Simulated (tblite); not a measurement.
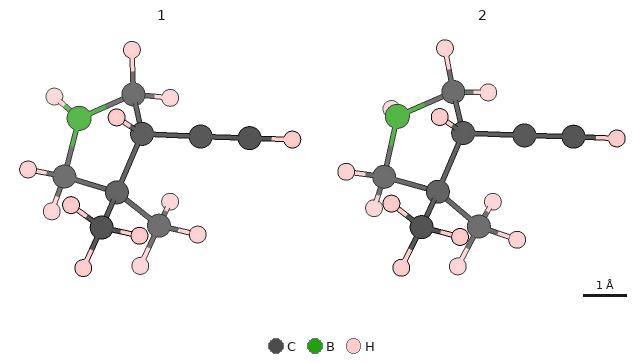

Two geometries of C₈H₁₃B, drawn at one scale. One is the start of a relaxation, the other its converged end. The picture is a ball-and-stick view, seen at a tilt.

The calculation used GFN2-xTB geometry optimisation, gas phase in tblite 0.8.0. 

### Which geometry has the lower energy?

Structure 1 is the relaxed one. The largest move after the best rigid fit is that of an H atom, 0.51 Å. Largest moves by element: H 0.51 Å, B 0.13 Å, C 0.10 Å. Some distances before and after: C–C 1.489 → 1.446 Å, C–H 1.120 → 1.089 Å, B–C 1.594 → 1.572 Å, C–C 1.547 → 1.527 Å. Bond angles that change, for instance: C–B–H 118.3° → 126.3°, C–B–H 119.8° → 126.8°, B–C–H 109.4° → 116.4°. After 66 geometry steps the energy has fallen by 47.4 kJ/mol. The run took 0.85 s on 1 thread of Arm Neoverse N1, on a shared host.
